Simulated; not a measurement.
Run report: HoAgS2, single-point calculation (part 1 of 3)

- system: HoAgS2 (I4₁md, 8 atoms in the cell)
- method: DFT, PBE, plane waves, PAW, Ueff = 2 eV on Ho f

The structure is a generated one, with these elements put on the sites of a known structure type; it need not be a known phase. The run did not end well. Figures and captions count atoms from 1; the log counts them from 0 in places.

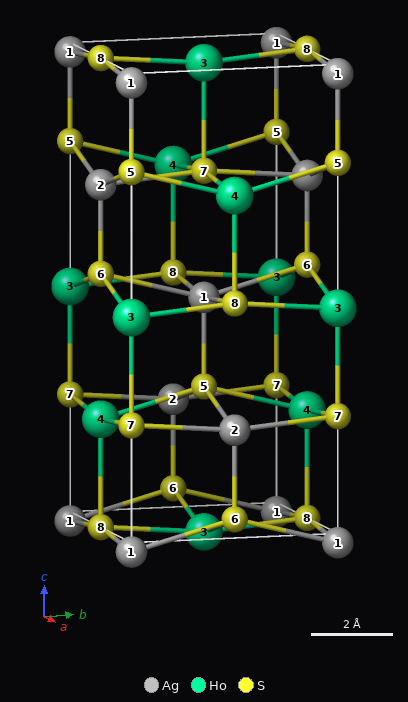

Figure 1. The structure (ball-and-stick view of the cell 2 times as large as that of the calculation, set on its symmetry axes, seen slightly off an axis; atoms are numbered from 1 in the order of the input).

**The input**
```yaml
crystal:
  lattice:
    - [0.0, 5.3337527, 0.0]
    - [5.3337527, 0.0, 0.0]
    - [2.66687684, 2.66687684, -5.87698753]
  atoms:
    - { symbol: Ag, position: [0.02, 0.02, 0.96] }
    - { symbol: Ag, position: [0.77, 0.27, 0.46] }
    - { symbol: Ho, position: [0.52, 0.52, 0.96], spin: 3.6 }
    - { symbol: Ho, position: [0.27, 0.77, 0.46], spin: 3.6 }
    - { symbol: S, position: [0.21, 0.21, 0.58] }
    - { symbol: S, position: [0.96, 0.46, 0.08] }
    - { symbol: S, position: [0.75, 0.75, 0.5] }
    - { symbol: S, position: [0.5, 0.0, 0.0] }
kpoints:
  mp_grid: { grid: [4, 4, 4], shift: [0, 0, 0] }
magnetization:
  spin_polarized: true
scf:
  occupations: { method: fermi_dirac, width: 0.15 }
hamiltonian:
  pseudopotentials: { kind: paw }
  xc: pbe
  hubbard: { sites: [{ species: Ho, l: f, u_eff: 2.0 }], double_counting: amf }
basis:
  ecutwfc: 420
output:
  forces: true
  stress: true
  eigenvalues: true
```

Launched with:
```bash
dft run input.yaml --threads 1 --pin off --max-ram 2560MiB --backend cpu --events-out ev --progress --plain --runs-dir out
```

**The program's output**
```
Warning: crystal.lattice misses the space group found at crystal.symmetry.tolerance 1.0e-5 in a digit that the deck types, which is why this is a warning: making the lattice exact moves one of its numbers by a whole unit of that number's last typed decimal, or more. The operation that it misses by the most changes a squared length by the fraction 2.36e-7. The run uses the lattice that is a stretch of the typed one, with no rotation, onto the one that keeps every operation to a double's rounding (on a very oblique basis the stretch itself rounds by more); the deck's lattice vector that moved farthest moved by 4.12e-7 Å. To run the lattice as typed, set crystal.symmetry.tolerance under 1.66e-7, the least fraction by which an operation that the lattice misses changes a squared length (the same key also sets how far an atom may lie from its image, so lowering it can lose operations that the atoms keep only within it), or set crystal.symmetry.detect: false (a key that needs symmetry detection or time reversal refuses this as the deck is read). crystal.lattice made exact, in Å and degrees: [[-4.634741338640547e-15, 5.333752699999995, 2.22353613159827e-7], [5.333752699999995, -4.634741338640547e-15, 2.2235361315982692e-7], [2.6668765949999953, 2.6668765949999953, -5.876987307646417]]. Pasted over the deck's crystal.lattice, beside positions in fractional coordinates, it runs the same cell (given as lengths and angles, that cell in the form's own orientation, a rigid turn of the misfit's size from the one run here, for which a checkpoint.post_process_only pass over this run's state can be refused: where this run relaxes nothing, give such a pass this deck's own crystal.lattice, as typed; behind a relaxation, as crystal.lattice, the state's own cell, identity.cell in its checkpoint.json), and a matrix so pasted ends this notice, except on a very skew basis of the lattice, where the rounding of the pasted numbers themselves can read as a misfit: the cell is then moved again, and that move is told again. The lattice as run is in this notice's lattice.as_run_ang field (Run.prep()["deck_notices"] in Python, the deck_notice line of an events file, deck_notices of dft run --dry-run=json, or deck_notices in record.json in the deck's checkpoint.write directory).
Ag: projections on atomic orbitals take those of the free atom [Ar 3d10] 4s2 4p6 4d10 5s1, of charge +0.00 (hamiltonian.pseudopotentials.projection_atoms); the dataset's partial waves leave at most 1.2e-5 of an orbital's norm unspanned inside its sphere
Ho: projections on atomic orbitals take those of the free atom [Kr 4d10] 4f11 5s2 5p6 5d0 6s2, of charge +0.00 (hamiltonian.pseudopotentials.projection_atoms); the dataset's partial waves leave at most 4.5e-4 of an orbital's norm unspanned inside its sphere
S: projections on atomic orbitals take those of the free atom [Ne] 3s2 3p4, of charge +0.00 (hamiltonian.pseudopotentials.projection_atoms); the dataset's partial waves leave at most 1.6e-7 of an orbital's norm unspanned inside its sphere
band count auto-derived: 68, from the close of a first SCF at 67 (N_el = 104.0; filled up to band 52; 67 by the electrons, moments and atoms)
Engine: dft, x86_64-unknown-linux-gnu
Pseudopotentials: kind: paw
Pseudopotential: Ag, paw, valence charge 19, recommended cutoff 420 eV (normal), Ag.paw
Pseudopotential: Ho, paw, valence charge 21, recommended cutoff 420 eV (normal), Ho.paw
Pseudopotential: S, paw, valence charge 6, recommended cutoff 420 eV (normal), S.paw
Functional definition: PBE
  parameter kappa = 0.804
  parameter beta = 0.06672455060314922
  exchange = pbe_x(kappa = kappa, mu = beta*pi^2/3)
  correlation = pbe_c(beta = beta)
Crystal: 8 atoms, lattice volume = 167.194 Å³
Basis set: ecut = 420 eV, 3259 PW (Γ), exchange–correlation on 72×72×96 points (8 copies of the dense FFT grid, shifted against one another)
Bands: 67, of which v1, the nominal top of the filled ones, is band 52 counted from 1 (51 counted from 0)
Symmetry: 8 space group operations
Space group: I41md (ITA 109), of the structure as read, at distance tolerance 5.5e-5 Å
Magnetic group: BNS 109.239 (UNI 899), of the structure as read, at distance tolerance 5.5e-5 Å
k-points: 13 of 64 (time reversal used)
Non-local potential: Ag, projectors of the file, l = 0: 3, l = 1: 2, l = 2: 2, l = 3: 1
Non-local potential: Ho, projectors of the file, l = 0: 3, l = 1: 2, l = 2: 2, l = 3: 3
Non-local potential: S, projectors of the file, l = 0: 2, l = 1: 2, l = 2: 2
PAW form: soft (Blöchl's): semilocal exchange-correlation on the pseudo side does not see the compensation charge
PAW one-centre angular grid: Ag, 590 points (default); XC on 64 Gauss nodes
PAW one-centre angular grid: Ho, 590 points (default); XC on 64 Gauss nodes
PAW one-centre angular grid: S, 110 points (default); XC on 64 Gauss nodes
Initial density: superposition of atomic densities (chi_scale 0.1, normalization cell, long waves kept (reshape's long-wave potential 0.01 eV rms))
Starting moments: Σ|m| = 7.2 μB on 2 of 8 sites
Initial wavefunctions: pseudopotential atomic-orbital guess
Functional: x = pbe(κ = 0.804, μ = 0.2195149727645171), c = pbe(β = 0.06672455060314922)
```

Cost: the run behind this (8 atoms in its input) was stopped at its time limit after 11 min of wall time on one thread of Intel Xeon 6975P-C (Granite Rapids). The host was shared, so the time is rough. The program was a development build.
